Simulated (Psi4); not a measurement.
# AgBr (silver bromide) at revPBE/def2-TZVPPD (core potential)

Aim: the vertical ionisation energy of AgBr (silver bromide) at revPBE/def2-TZVPPD (core potential), from 2 runs. 

The results are computed with Psi4 1.11.

1 further run of the same task is left out (it didn't finish).

## 1. The structure to begin with

AgBr: 2 atoms, total charge 0, spin state singlet. As SMILES, `[Br][Ag]`. Geometry: relaxed at PBE0-D4/def2-TZVP.

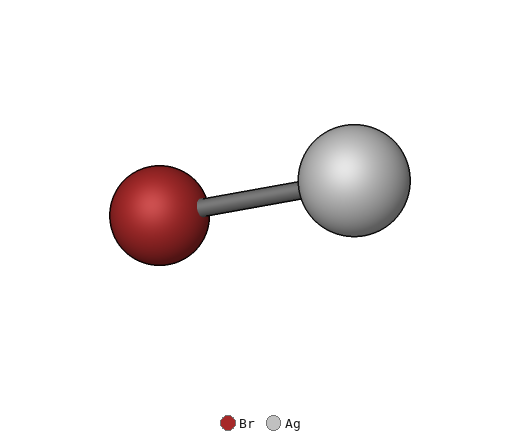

Viewed from a chosen angle; bromine red, silver light grey.

## 2. Energy and forces at revPBE/def2-TZVPPD (core potential)

The input, agbr.xyz:

```xyz
2
AgBr
Br     1.040000    -0.393400     0.519100
Ag    -1.010500     0.333200    -0.515000
```

The input, job.py:

```python
import psi4

psi4.set_memory(1600000000)
psi4.set_num_threads(1)
psi4.core.set_output_file('output.dat', False)

with open('agbr.xyz') as f:
    atoms = ''.join(f.readlines()[2:])
m = psi4.geometry('0 1\n' + atoms + 'symmetry c1\nno_reorient\nno_com')

psi4.set_options({
    'basis': 'def2-TZVPPD',
    'reference': 'rks',
    'puream': True,
    'e_convergence': 1e-09,
    'd_convergence': 1e-08,
    'scf_type': 'pk',
    'dft_radial_points': 99,
    'dft_spherical_points': 590,
})

energy_value, wavefunction = psi4.gradient("revpbe", molecule=m, return_wfn=True)
psi4.oeprop(wavefunction, "DIPOLE", "QUADRUPOLE", "MULLIKEN_CHARGES")
print('gradient / Eh bohr^-1')
print(energy_value.np.round(6))
print(f'energy = {wavefunction.energy():.10f} Eh')
```

The run is started by

```
$ python job.py
```

output.dat:

```text
[...]
    !!!  WARNING: ECP capability is in beta. Please check occupations closely.  !!!
[...]
  Running in c1 symmetry.
[...]
  Nuclear repulsion =  146.096271453282725
[...]
  Multiplicity = 1
[...]
  Nalpha       = 27
  Nbeta        = 27
[...]
    Number of basis functions: 113
[...]
   @RKS iter   1: -2720.49804288363021   -1.19658e+00   1.52456e-02 DIIS/ADIIS
[...]
   @RKS iter  13: -2721.02495416765350    9.54969e-12   3.49430e-09 DIIS
[...]
    Orbital Energies [Eh]
    ---------------------
    Doubly Occupied:
       1A   -481.001806     2A    -61.781690     3A    -55.686382
       4A    -55.683601     5A    -55.683601     6A     -8.377172
       7A     -6.249822     8A     -6.241334     9A     -6.241334
      10A     -3.603795    11A     -2.449891    12A     -2.447658
      13A     -2.447658    14A     -2.441430    15A     -2.441427
      16A     -2.237866    17A     -2.232465    18A     -2.232465
      19A     -0.658507    20A     -0.342488    21A     -0.318955
      22A     -0.318955    23A     -0.305484    24A     -0.305484
      25A     -0.250882    26A     -0.224390    27A     -0.224390
[...]
  @RKS Final Energy: -2721.02495416765350
   => Energetics <=
    Nuclear Repulsion Energy =            146.0962714532827249
    One-Electron Energy =               -4135.6441466406431573
    Two-Electron Energy =                1373.8196849039566132
    DFT Exchange-Correlation Energy =    -105.2967638842495859
    Empirical Dispersion Energy =           0.0000000000000000
    VV10 Nonlocal Energy =                  0.0000000000000000
    Total Energy =                      -2721.0249541676535046
[...]
  -Total Gradient:
     Atom            X                  Y                   Z
    ------   -----------------  -----------------  -----------------
       1       -0.002925639150     0.001036707845    -0.001475446687
       2        0.002925357518    -0.001036607993     0.001475304633
[...]
 Multipole Moments:
 ------------------------------------------------------------------------------------
     Multipole            Electronic (a.u.)      Nuclear  (a.u.)        Total (a.u.)
 ------------------------------------------------------------------------------------
 L = 1.  Multiply by 2.5417464519 to convert [e a0] to [Debye]
 Dipole X            :        -34.1307113           32.5042342           -1.6264771
 Dipole Y            :         14.6325072          -14.0561609            0.5763464
 Dipole Z            :        -16.6627774           15.8425190           -0.8202584
 Magnitude           :                                                    1.9106090
 L = 2.  Multiply by 1.3450342976 to convert [e a0^2] to [Debye ang]
 Quadrupole XX       :       -229.8009656          204.4687973          -25.3321683
 Quadrupole XY       :         72.9401466          -73.9818693           -1.0417227
[...]
  Mulliken Charges: (a.u.)
   Center  Symbol    Alpha    Beta     Spin     Total
       1    BR    17.59043 17.59043  0.00000 -0.18087
       2    AG     9.40957  9.40957  0.00000  0.18087
   Total alpha = 27.00000, Total beta = 27.00000, Total charge =  0.00000
```

Standard output:

```text
gradient / Eh bohr^-1
[[-0.002926  0.001037 -0.001475]
 [ 0.002925 -0.001037  0.001475]]
energy = -2721.0249541677 Eh
```

Wall time 31 s (1 thread of Intel Xeon Platinum 8259CL at 2.50GHz (Skylake/Cascade Lake), shared host); peak memory 0.67 GiB.

## 3. The doublet cation: a single-point energy at U-revPBE/def2-TZVPPD (core potential)

The input, job.json:

```json
{
  "schema_name": "qcschema_input",
  "schema_version": 1,
  "molecule": {
    "schema_name": "qcschema_molecule",
    "schema_version": 2,
    "symbols": ["Br", "Ag"],
    "geometry": [1.96531517, -0.74341826, 0.98095683, -1.90956825, 0.62965674, -0.97320895],
    "molecular_charge": 1,
    "molecular_multiplicity": 2,
    "fix_symmetry": "c1",
    "fix_com": true,
    "fix_orientation": true
  },
  "driver": "energy",
  "model": {
    "method": "revpbe",
    "basis": "def2-TZVPPD"
  },
  "keywords": {
    "reference": "uks",
    "puream": true,
    "e_convergence": 1e-09,
    "d_convergence": 1e-08,
    "scf_type": "pk",
    "dft_radial_points": 99,
    "dft_spherical_points": 590,
    "maxiter": 100
  }
}
```

The run is started by

```
$ psi4 --qcschema job.json -n 1 --memory 1600MB
```

stdout:

```text
[...]
    !!!  WARNING: ECP capability is in beta. Please check occupations closely.  !!!
[...]
  Running in c1 symmetry.
[...]
  Nuclear repulsion =  146.096271574154770
[...]
  Multiplicity = 2
[...]
  Nalpha       = 27
  Nbeta        = 26
[...]
    Number of basis functions: 113
[...]
   @UKS iter   1: -2719.94252788939957   -6.40402e-01   1.60018e-02 DIIS/ADIIS
[...]
   @UKS iter  15: -2720.67457789985338   -9.09495e-12   3.57924e-09 DIIS
[...]
   @S^2 Observed:                7.529484537E-01
[...]
    Orbital Energies [Eh]
    ---------------------
    Alpha Occupied:
       1A   -481.314830     2A    -62.092940     3A    -56.000412
       4A    -55.995520     5A    -55.993266     6A     -8.688303
       7A     -6.566230     8A     -6.553475     9A     -6.546654
      10A     -3.850312    11A     -2.765825    12A     -2.763720
      13A     -2.758680    14A     -2.749000    15A     -2.748583
      16A     -2.485917    17A     -2.482229    18A     -2.473887
      19A     -0.964041    20A     -0.600495    21A     -0.581357
      22A     -0.563550    23A     -0.546140    24A     -0.546074
      25A     -0.530252    26A     -0.502946    27A     -0.496027
    Alpha Virtual:
[...]
  @UKS Final Energy: -2720.67457789985338
   => Energetics <=
    Nuclear Repulsion Energy =            146.0962715741547697
    One-Electron Energy =               -4120.3282277863181662
    Two-Electron Energy =                1358.5917353995650956
    DFT Exchange-Correlation Energy =    -105.0343570872551311
    Empirical Dispersion Energy =           0.0000000000000000
    VV10 Nonlocal Energy =                  0.0000000000000000
    Total Energy =                      -2720.6745778998533751
[...]
 Multipole Moments:
 ------------------------------------------------------------------------------------
     Multipole            Electronic (a.u.)      Nuclear  (a.u.)        Total (a.u.)
 ------------------------------------------------------------------------------------
 L = 1.  Multiply by 2.5417464519 to convert [e a0] to [Debye]
 Dipole X            :        -33.5080424           32.5042342           -1.0038082
 Dipole Y            :         14.3648593          -14.0561610            0.3086983
 Dipole Z            :        -16.3589386           15.8425190           -0.5164196
 Magnitude           :                                                    1.1703054
[...]
```

The result, in JSON:

```text
{
 "driver": "energy",
 "model": {
  "method": "revpbe",
  "basis": "def2-TZVPPD"
 },
 "success": true,
 "return_result": -2720.6745778998534,
 "properties": {
  "calcinfo_nbasis": 113,
  "calcinfo_nmo": 113,
  "calcinfo_nalpha": 27,
  "calcinfo_nbeta": 26,
  "calcinfo_natom": 2,
  "nuclear_repulsion_energy": 146.09627157415477,
  "return_energy": -2720.6745778998534,
  "scf_one_electron_energy": -4120.328227786318,
  "scf_two_electron_energy": 1358.591735399565,
  "scf_xc_energy": -105.03435708725513,
  "scf_dipole_moment": [-1.0038082090050295, 0.3086982554796496, -0.516419565227622],
  "scf_total_energy": -2720.6745778998534,
  "scf_iterations": 15
 }
}
```

It took 19 s on 1 thread of Intel Xeon Platinum 8259CL at 2.50GHz (Skylake/Cascade Lake), shared host; peak memory 0.66 GiB.

## 4. Outcome

Level: revPBE/def2-TZVPPD (core potential).

| quantity | value |
| --- | --- |
| singlet AgBr: total energy | -2721.02495 Eh |
| singlet AgBr: dipole moment | 4.86 D |
| singlet AgBr: HOMO energy | -6.11 eV |
| singlet AgBr: LUMO energy | -3.94 eV |
| singlet AgBr: HOMO–LUMO gap | 2.17 eV |
| singlet AgBr: largest force on an atom | 0.177 eV/Å |
| doublet cation: total energy | -2720.67458 Eh |
| doublet cation: HOMO energy (highest over α and β) | -13.20 eV |
| doublet cation: LUMO energy (lowest over α and β) | -12.99 eV |
| doublet cation: ⟨S²⟩ | 0.753 |
| vertical ionisation energy (to the doublet cation) | 9.534 eV |

What this shows: The vertical ionisation energy comes to 9.53 eV (920 kJ/mol). −ε(HOMO) before ionisation, 6.11 eV, is 3.43 eV below this ionisation energy.
